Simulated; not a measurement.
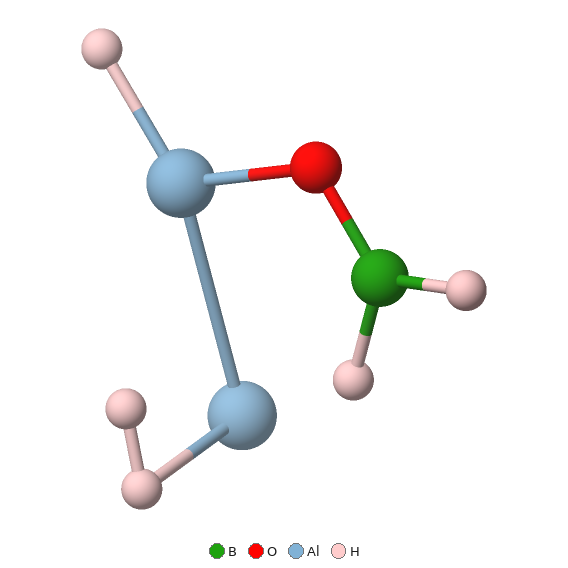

Computed geometry: PBE0-D4/def2-TZVP optimisation. No frequency run is at hand to confirm it as a minimum. Method: RKS PBE0-D4/def2-TZVPP.

Predict the main results.

The species is Al2BH5O.
- HOMO energy (Kohn–Sham orbital): −5.69 eV
- LUMO energy (Kohn–Sham orbital): −1.69 eV
- HOMO–LUMO gap: 4.00 eV
- dispersion correction: −16.4 kJ/mol

Time and hardware: the PBE0-D4/def2-TZVPP run behind this (9 atoms in its input) needed 4.3 s on 2 threads of Arm Neoverse V1. The host was shared, so the time is rough. The program was a development build.
